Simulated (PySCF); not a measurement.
C$_{4}$H$_{9}$BS$_{2}$ (SMILES CB1SCCCS1)

The calculation's input:

```
{"job": {"kind": "nmr", "xc": "PBE0", "basis": "pcSseg-1"}, "charge": 0, "multiplicity": 1}
C      2.745034     0.855294     0.377144
B      1.264289     0.339645     0.145854
S      0.596149    -0.785445     1.365328
C     -1.105536    -1.211405     0.810442
C     -1.808715    -0.094342     0.061538
C     -1.228379     0.132314    -1.322637
S      0.419853     0.947435    -1.311059
H      2.862243     1.900875     0.098172
H      3.072889     0.740564     1.408188
H      3.443920     0.292581    -0.242464
H     -1.029862    -2.110299     0.197287
H     -1.637386    -1.455833     1.729184
H     -2.861940    -0.369024    -0.048245
H     -1.760650     0.831132     0.640967
H     -1.858598     0.804346    -1.903738
H     -1.120909    -0.808894    -1.863083
```

Command:

```sh
OMP_NUM_THREADS=1 python probes_run.py task.json out
```

Geometry: GFN2-xTB.

Level of theory: PySCF 2.14.0, PBE0/pcSseg-1, SCF density, gas phase, non-relativistic.

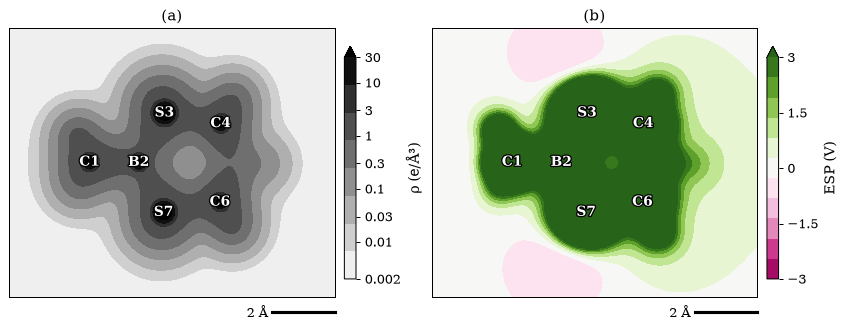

Figure 1. (a) electron density; (b) electrostatic potential on the plane of atoms C1, B2 and S7.

> Interpret the plot.

- Atoms in the plane: C, B and S.
- C–B (1.58 Å): ρ at the midpoint is about 1.4 e/Å³.
- B–S (1.79 Å): ρ at the midpoint is about 1.2 e/Å³.
- C–S (1.84 Å): ρ at the midpoint is about 1.2 e/Å³.
- In this plane, outside the dense part of the molecule, the potential is most negative (−0.8 V) near S7.

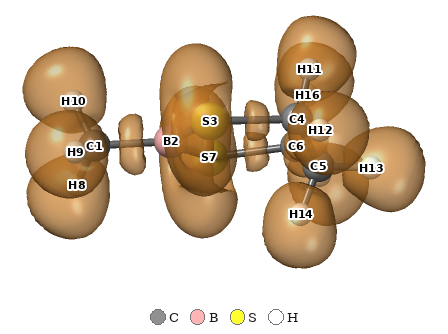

Figure 2. Isosurface of the ELF at 0.8 (orange), seen from one side. Core shells and regions of very low density are left out.

> Identify the bonds, lone pairs and shells in this picture.

At this value the surface marks out one region between bonded B–C atoms (shared pairs), two regions between bonded C–C atoms (shared pairs), two regions between bonded C–S atoms (shared pairs), nine regions around hydrogen nuclei and two regions on S in which the atom's valence shell and bonds are merged. Along the contacts the grid gives the following. C–C (1.52 Å): the ELF peaks at about 0.95 between the atoms: a covalent bond. C–B (1.58 Å): the ELF peaks at about 1 between the atoms, as expected for a covalent bond.

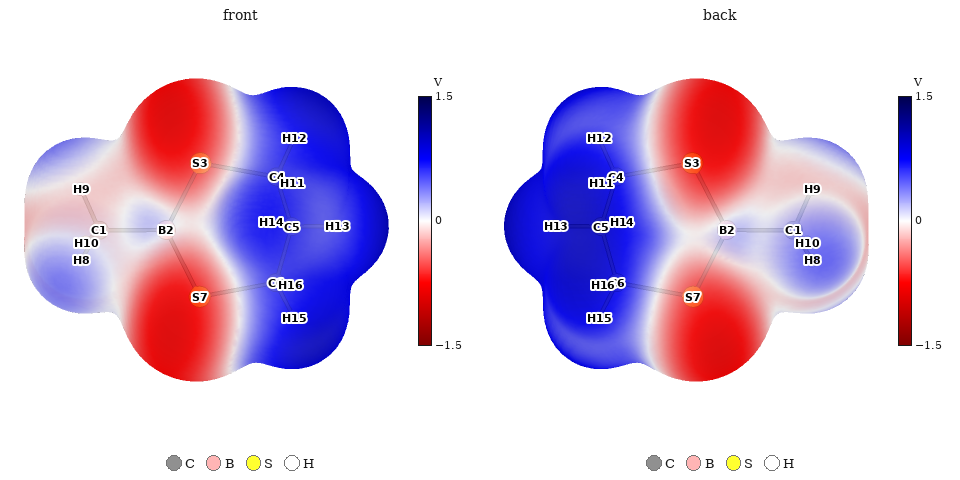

Figure 3. The electrostatic potential painted on the density surface at 0.002 e/bohr³, seen from the front and from behind; the colour scale runs from red (negative) to blue (positive).

> Which sites attract a positive test charge, and which a negative one?

A positive charge is drawn to the negative regions and a negative charge to the positive ones. The most negative region (about −0.9 V) lies over S3 and S7, the most positive (about +1.0 V) over the H atoms.

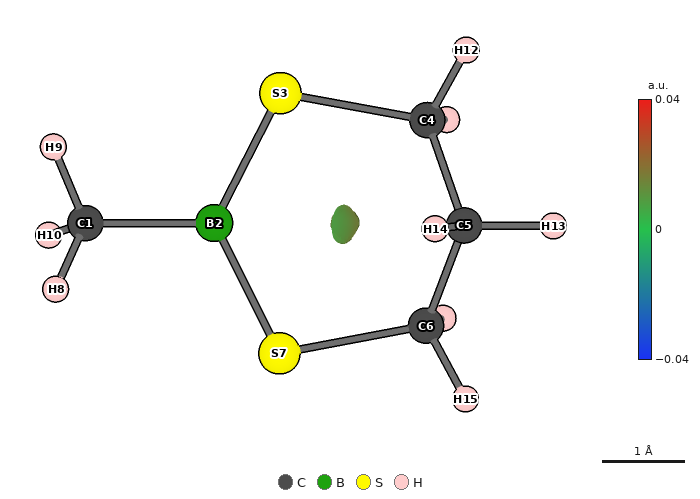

Figure 4. Non-covalent interaction (NCI) plot: the surface where the reduced density gradient is 0.5, for densities under 0.05 a.u., coloured by sign(λ₂)ρ; seen across its widest extent.

> Identify the weak interactions.

Inside the ring or cage of B2, S3, C4, C5, C6 and S7: steric crowding (red).

Cost: the PBE0/pcSseg-1 NMR shielding run behind this (16 atoms in its input) took 60 s on one thread of Arm Neoverse N1, with a peak memory of 0.81 GiB. The host was shared, so the time is rough.
